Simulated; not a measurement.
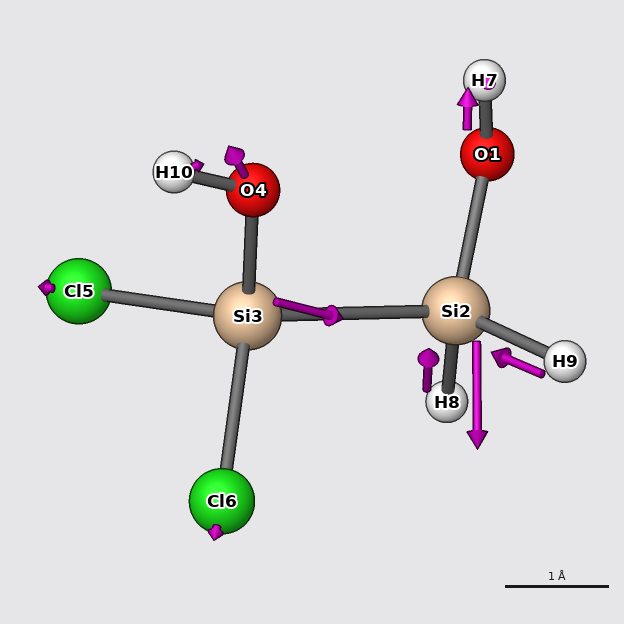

Arrows show the forces on the atoms, 4 Å of arrow for 1 eV/Å; forces under a tenth of the largest aren't drawn. Level of theory: ωB97M-V/def2-TZVPP.

### On which atom is the force largest, and how large is it?

On Si2: 0.27 eV/Å.

### Along which bond is the force strongest?

O1–Si2, now 1.647 Å: the forces push its atoms apart, so a first step downhill lengthens it.

List the force components in the frame of the picture (x right, y up, z towards the viewer), in eV/Å.

| atom | Fx | Fy | Fz |
| --- | --- | --- | --- |
| O1 | 0.00 | 0.11 | 0.02 |
| Si2 | 0.00 | −0.26 | 0.05 |
| Si3 | 0.17 | −0.04 | −0.14 |
| O4 | −0.04 | 0.07 | 0.09 |
| Cl5 | −0.04 | 0.00 | −0.02 |
| Cl6 | −0.01 | −0.04 | 0.02 |
| H7 | 0.01 | 0.00 | −0.04 |
| H8 | 0.01 | 0.10 | 0.14 |
| H9 | −0.13 | 0.05 | −0.10 |
| H10 | 0.03 | 0.01 | −0.01 |

The wB97M-V/def2-TZVPP single point behind this (10 atoms in its input) took 3.3 s (wall time) on one NVIDIA H100 GPU, with 2 threads of AMD EPYC 7R13. The host and GPU were shared, so the time is rough. The program was a development build.
